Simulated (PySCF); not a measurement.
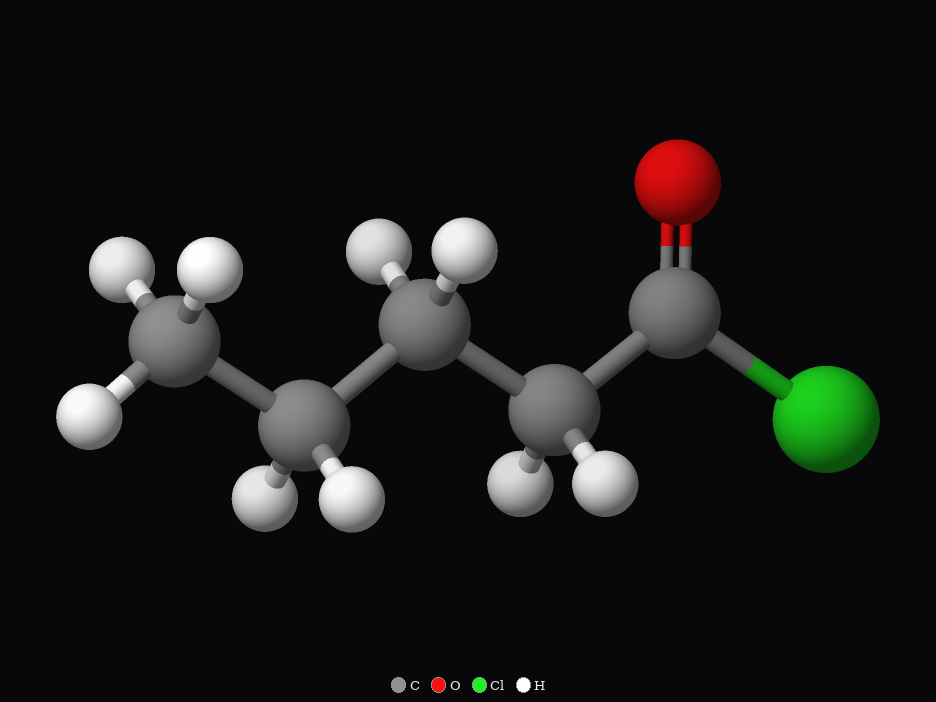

The geometry was computed by an optimisation with PBE0-D3(BJ)/def2-SVP. No frequency run is at hand to confirm it as a minimum. Properties computed with CAM-B3LYP/def2-SVPD in chloroform (IEF-PCM) (PySCF 2.14.0). Excitations: vertical, linear response.

Give the LUMO energy (Kohn–Sham orbital) at this level.

0.13 eV.

What is the brightest of the 6 lowest singlets?

7.86 eV.

What is the dipole moment?

3.68 D.

What is the HOMO energy (Kohn–Sham orbital)?

−10.06 eV.

Time and hardware: the TDDFT CAM-B3LYP/def2-SVPD run behind this (16 atoms in its input) took 41 s of wall time on one thread of Arm Neoverse V2, with a peak memory of 1.1 GiB. The host was shared with other jobs, which can slow a run.
